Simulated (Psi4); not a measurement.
# C3H7 (methylethyl): UB2PLYP/6-311+G(d,p) (density fitting for correlation)

Aim: the vertical electron affinity of C3H7 (methylethyl) at UB2PLYP/6-311+G** (density fitting for correlation), from 2 runs. 

Program for the calculation: Psi4 1.11.

### 1 Starting point

The species is C3H7 (10 atoms), meant as a doublet with charge 0. SMILES: `C[CH]C`. The coordinates come from a PBE0-D4/def2-TZVP relaxation.

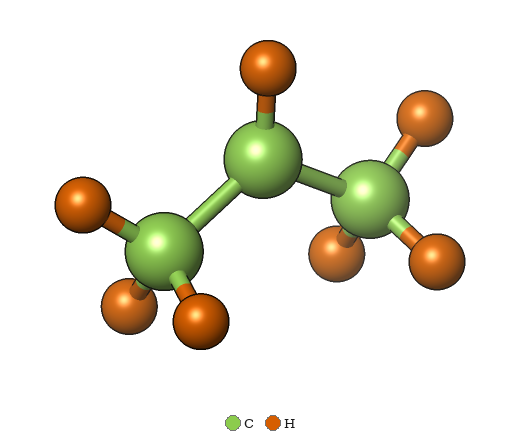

The structure, seen from a chosen angle (carbon green, hydrogen orange).

### 2 The energy at UB2PLYP/6-311+G(d,p) (density fitting for correlation)

input.in reads:

```
memory 1.6 GB

molecule geom {
  0 2
  C     -0.670800     0.774700    -0.789100
  C      0.422000    -0.150000    -0.409900
  C      0.462500    -0.759500     0.939200
  H     -1.652400     0.364700    -0.523700
  H     -0.672300     0.993600    -1.858600
  H     -0.593400     1.739600    -0.262500
  H      1.301400    -0.211400    -1.041000
  H     -0.510700    -1.180900     1.217600
  H      1.208800    -1.552900     1.010400
  H      0.704900    -0.018000     1.717600
  units angstrom
  symmetry c1
  no_reorient
  no_com
}

set {
  reference uks
  puream true
  e_convergence 1e-09
  d_convergence 1e-08
  scf_type pk
  dft_radial_points 99
  dft_spherical_points 590
  num_frozen_docc 3
  maxiter 200
}

energy("b2plyp/6-311+G**")
print_variables()
```

Launch:

```console
$ psi4 -i input.in -o input.out -n 1
```

input.out (excerpt; [...] marks lines left out):

```text
[...]
  Running in c1 symmetry.
[...]
  Nuclear repulsion =   75.722075135983431
[...]
  Multiplicity = 2
[...]
  Nalpha       = 13
  Nbeta        = 12
[...]
    Number of basis functions: 108
[...]
   @UKS iter   1:  -117.93720583381869   -4.22805e-01   6.66714e-03 DIIS/ADIIS
[...]
   @UKS iter  12:  -118.21990051748494   -2.00799e-11   9.05048e-09 DIIS
[...]
   @S^2 Observed:                7.570581156E-01
[...]
    Orbital Energies [Eh]
    ---------------------
    Alpha Occupied:
       1A    -10.613394     2A    -10.602128     3A    -10.602106
       4A     -0.903130     5A     -0.795505     6A     -0.663026
       7A     -0.525337     8A     -0.502877     9A     -0.476782
      10A     -0.450035    11A     -0.417242    12A     -0.410140
      13A     -0.241603
    Alpha Virtual:
      14A      0.037367    15A      0.055540    16A      0.060153
      17A      0.072229    18A      0.090170    19A      0.097516
      20A      0.103638    21A      0.115720    22A      0.128997
      23A      0.144049    24A      0.154620    25A      0.163793
[...]
  @UKS Final Energy:  -118.21990051748494
   => Energetics <=
    Nuclear Repulsion Energy =             75.7220751359834310
    One-Electron Energy =                -307.3463189703516036
    Two-Electron Energy =                 122.4491958960739311
    DFT Exchange-Correlation Energy =      -9.0448525791907066
    Empirical Dispersion Energy =           0.0000000000000000
    VV10 Nonlocal Energy =                  0.0000000000000000
    Total Energy =                       -118.2199005174849447
[...]
 Multipole Moments:
 ------------------------------------------------------------------------------------
     Multipole            Electronic (a.u.)      Nuclear  (a.u.)        Total (a.u.)
 ------------------------------------------------------------------------------------
 L = 1.  Multiply by 2.5417464519 to convert [e a0] to [Debye]
 Dipole X            :         -2.0129686            2.0191724            0.0062038
 Dipole Y            :          1.3372290           -1.2738644            0.0633646
 Dipole Z            :          2.5069468           -2.4547542            0.0521926
 Magnitude           :                                                    0.0823263
[...]
```

Run time: 29 s. Hardware: 1 thread of Intel Xeon 6975P-C (Granite Rapids), shared host; peak memory 0.62 GiB.

### 3 The singlet anion

c3h7.xyz reads:

```xyz
10
C3H7
C     -0.670800     0.774700    -0.789100
C      0.422000    -0.150000    -0.409900
C      0.462500    -0.759500     0.939200
H     -1.652400     0.364700    -0.523700
H     -0.672300     0.993600    -1.858600
H     -0.593400     1.739600    -0.262500
H      1.301400    -0.211400    -1.041000
H     -0.510700    -1.180900     1.217600
H      1.208800    -1.552900     1.010400
H      0.704900    -0.018000     1.717600
```

job.py reads:

```python
import psi4

psi4.set_memory('1600 MB')
psi4.set_num_threads(1)
psi4.set_output_file('run.log', False)

with open('c3h7.xyz') as f:
    atoms = ''.join(f.readlines()[2:])
geom = psi4.geometry('-1 1\n' + atoms + 'symmetry c1\nno_reorient\nno_com')

psi4.set_options({
    'basis': '6-311+G**',
    'puream': True,
    'e_convergence': 1e-09,
    'd_convergence': 1e-08,
    'scf_type': 'pk',
    'dft_radial_points': 99,
    'dft_spherical_points': 590,
    'num_frozen_docc': 3,
})

E, wfn = psi4.energy("B2PLYP", molecule=geom, return_wfn=True)
print(f'total energy {E:.8f} hartree = {E * 27.211386:.5f} eV')
```

Launch:

```console
$ python job.py
```

run.log (excerpt; [...] marks lines left out):

```text
[...]
  Running in c1 symmetry.
[...]
  Nuclear repulsion =   75.722075135983431
[...]
  Multiplicity = 1
[...]
  Nalpha       = 13
  Nbeta        = 13
[...]
    Number of basis functions: 108
[...]
   @RKS iter   1:  -117.60747660510465   -9.30755e-02   9.16469e-03 ADIIS/DIIS
[...]
   @RKS iter  15:  -118.16979939962303   -1.49640e-11   5.58654e-09 DIIS
[...]
    Orbital Energies [Eh]
    ---------------------
    Doubly Occupied:
       1A    -10.397736     2A    -10.397727     3A    -10.321064
       4A     -0.657353     5A     -0.580794     6A     -0.414901
       7A     -0.302779     8A     -0.275288     9A     -0.258132
      10A     -0.237338    11A     -0.193303    12A     -0.175635
      13A      0.066553
[...]
  @RKS Final Energy:  -118.16979939962303
   => Energetics <=
    Nuclear Repulsion Energy =             75.7220751359834310
    One-Electron Energy =                -312.9150454187515606
    Two-Electron Energy =                 128.1691134568362145
    DFT Exchange-Correlation Energy =      -9.1459425736911246
    Empirical Dispersion Energy =           0.0000000000000000
    VV10 Nonlocal Energy =                  0.0000000000000000
    Total Energy =                       -118.1697993996230451
[...]
 Multipole Moments:
 ------------------------------------------------------------------------------------
     Multipole            Electronic (a.u.)      Nuclear  (a.u.)        Total (a.u.)
 ------------------------------------------------------------------------------------
 L = 1.  Multiply by 2.5417464519 to convert [e a0] to [Debye]
 Dipole X            :         -2.4684756            2.0191724           -0.4493033
 Dipole Y            :          1.5553366           -1.2738644            0.2814723
 Dipole Z            :          2.9991837           -2.4547542            0.5444295
 Magnitude           :                                                    0.7599365
[...]
```

On the terminal:

```text
total energy -118.33090795 hartree = -3219.94801 eV
```

Run time: 23 s. Hardware: 1 thread of Intel Xeon 6975P-C (Granite Rapids), shared host; peak memory 0.61 GiB.

### 4 Results

At UB2PLYP/6-311+G** (density fitting for correlation), 3 core orbitals frozen:

| quantity | value |
| --- | --- |
| doublet C3H7: total energy | -118.36349 Eh |
| doublet C3H7: HOMO energy (SCF part's orbitals) (highest over α and β) | -6.57 eV |
| doublet C3H7: LUMO energy (SCF part's orbitals) (lowest over α and β) | 0.64 eV |
| doublet C3H7: ⟨S²⟩ | 0.757 |
| singlet anion: total energy | -118.33091 Eh |
| singlet anion: HOMO energy (SCF part's orbitals) | 1.81 eV |
| singlet anion: LUMO energy (SCF part's orbitals) | 4.81 eV |
| singlet anion: HOMO–LUMO gap (to an unbound level, set by the basis) | 3.00 eV |
| vertical electron affinity (to the singlet anion) | -0.887 eV |

What this shows: The anion lies 0.89 eV (85.5 kJ/mol) above the neutral: the electron isn't bound at this level, and such a value depends on the basis. The HOMO (singlet anion) lies at positive energy, 1.81 eV; only total energies tell whether the electron is bound.
